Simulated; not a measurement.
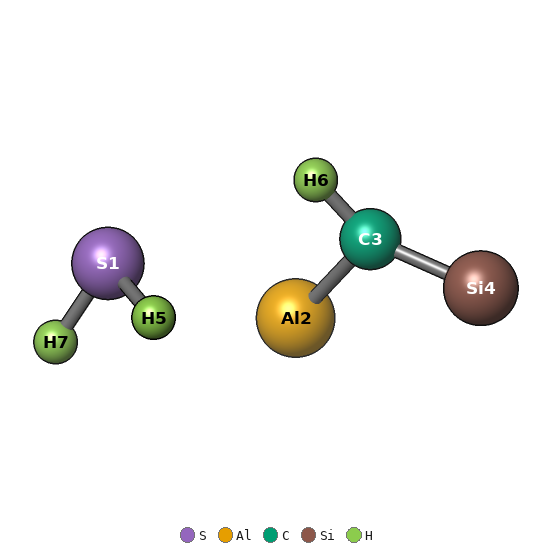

The atoms are numbered. The geometry was computed by an optimisation with PBE0-D4/def2-TZVP. No frequency run is at hand to confirm it as a minimum.

What are the angles H5–S1–H7, Al2–C3–Si4, Al2–C3–H6, Si4–C3–H6?

| angle | degrees |
| --- | --- |
| H5–S1–H7 | 93.0 |
| Al2–C3–Si4 | 113.7 |
| Al2–C3–H6 | 98.2 |
| Si4–C3–H6 | 148.1 |

Time and hardware: the PBE0-D4/def2-TZVP run behind this (7 atoms in its input) took 3.6 min on 2 threads of Arm Neoverse V2. The host was shared, so the time is rough. The program was a development build.
